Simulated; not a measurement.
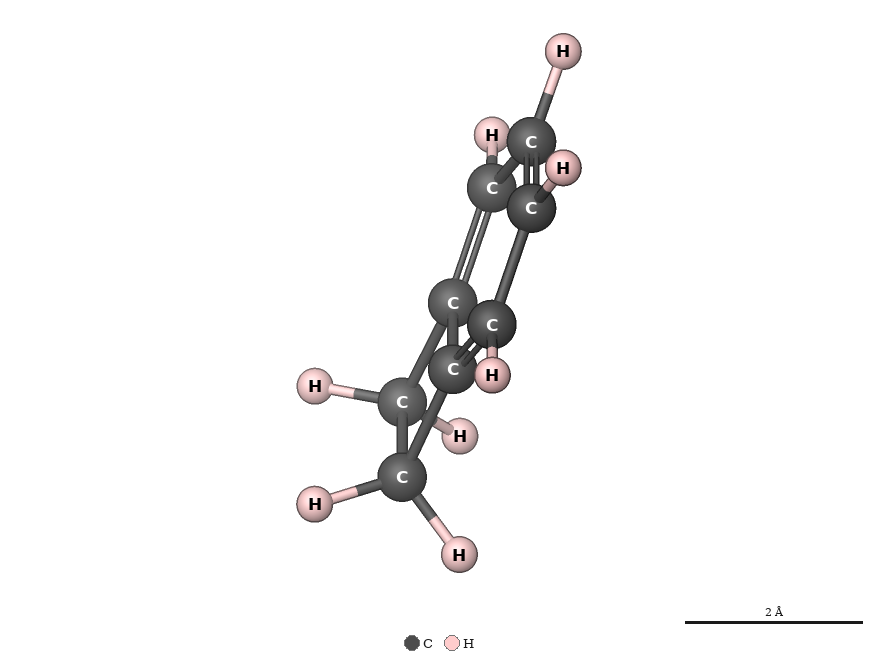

Starting geometry of the run.

The calculation was set up as follows.

```yaml
crystal:
  periodic: [false, false, false]
  atoms:
    - {symbol: C, position_ang: [0.364811, 1.967521, 0.769387]}
    - {symbol: C, position_ang: [-0.132958, 2.072199, -0.527696]}
    - {symbol: C, position_ang: [-0.464613, 0.945710, -1.280662]}
    - {symbol: C, position_ang: [-0.267905, -0.270947, -0.661918]}
    - {symbol: C, position_ang: [0.227902, -0.375218, 0.629875]}
    - {symbol: C, position_ang: [0.559221, 0.730595, 1.384332]}
    - {symbol: C, position_ang: [0.171824, -1.885845, 0.626404]}
    - {symbol: C, position_ang: [-0.386747, -1.768042, -0.834144]}
    - {symbol: H, position_ang: [0.606528, 2.875268, 1.311218]}
    - {symbol: H, position_ang: [-0.264499, 3.058469, -0.958953]}
    - {symbol: H, position_ang: [-0.851140, 1.043970, -2.289135]}
    - {symbol: H, position_ang: [0.947873, 0.666023, 2.394707]}
    - {symbol: H, position_ang: [-0.520366, -2.332885, 1.343619]}
    - {symbol: H, position_ang: [1.135216, -2.394490, 0.706652]}
    - {symbol: H, position_ang: [0.253959, -2.205855, -1.603031]}
    - {symbol: H, position_ang: [-1.401906, -2.149174, -0.966355]}
basis:
  gaussian: {orbitals: def2-SVP}
hamiltonian: {xc: {name: BLYP}}
md: {timestep: 2 fs, n_steps: 20, ensemble: nve, temperature: 300, initial_velocities: maxwell_boltzmann, seed: 829}
```

It was started with:

```sh
dft run in.yaml --threads 2 --pin off --events-out ev --progress --plain --max-ram 20480MiB --backend cpu
```

Output (its end):

```
mean field -8414.75335982 eV, -309.2364822488 hartree, gradient 1.7e-5 eV, S^2 0.000000; 1 other end points of the search recorded, 0 dependent functions left out
the calculation of the forces begins
reference -8414.75370221 eV, -309.2364948312 hartree; 28, 28 occupied and 124, 124 virtual orbitals, 1728 factors
md step    20: t =    40.00 fs  T =   151.5 K  F+E_penalty+E_count = -8414.75335982 eV  E_kin = 0.274147 eV  conserved = -8414.47921313 eV  (52 SCF iters)
Total energy: -8414.75370221 eV, -309.2364948312 hartree
Atom 0 at     0.353877     2.002320     0.763991 Å, force     0.029052     0.058288     1.541822 eV/Å
Atom 1 at    -0.152307     2.121747    -0.486573 Å, force    -0.630292    -1.305036    -2.100806 eV/Å
Atom 2 at    -0.456230     0.947388    -1.270824 Å, force     0.180623     0.948572     0.212577 eV/Å
Atom 3 at    -0.244252    -0.291552    -0.684035 Å, force     0.464290     0.037071     0.022599 eV/Å
Atom 4 at     0.287523    -0.394231     0.617618 Å, force    -0.833704    -0.257971     0.072857 eV/Å
Atom 5 at     0.553302     0.748438     1.343739 Å, force     1.100192    -0.040222     0.907711 eV/Å
Atom 6 at     0.121527    -1.914231     0.644504 Å, force     0.889287    -0.943711     0.700685 eV/Å
Atom 7 at    -0.375436    -1.811601    -0.836462 Å, force    -2.507967     0.642602     0.153005 eV/Å
Atom 8 at     0.511433     2.860165     1.420195 Å, force     0.263161     0.452650    -0.106136 eV/Å
Atom 9 at    -0.276197     3.096766    -0.904455 Å, force    -0.332092     1.002543    -0.623382 eV/Å
Atom 10 at    -0.820478     1.087316    -2.282767 Å, force    -0.265658    -0.045369    -0.537897 eV/Å
Atom 11 at     1.068168     0.826684     2.295260 Å, force    -0.036006    -0.678662     0.827569 eV/Å
Atom 12 at    -0.598807    -2.373056     1.394143 Å, force     0.363690     0.529263    -0.525311 eV/Å
Atom 13 at     1.078117    -2.499999     0.736701 Å, force    -0.302726     0.223410     0.063240 eV/Å
Atom 14 at     0.242133    -2.269319    -1.601746 Å, force     0.310217    -0.470573    -0.517678 eV/Å
Atom 15 at    -1.494945    -2.075540    -0.956321 Å, force     1.307932    -0.152854    -0.090855 eV/Å
Dipole moment:    -0.010316    -0.085004    -0.008690 e Å
```

Self-consistency was reached.

Run time: the calculation behind this (16 atoms in its input) took 58 s (wall time) on 2 threads of AMD EPYC 7R13. The host was shared with other jobs. The program was a development build.
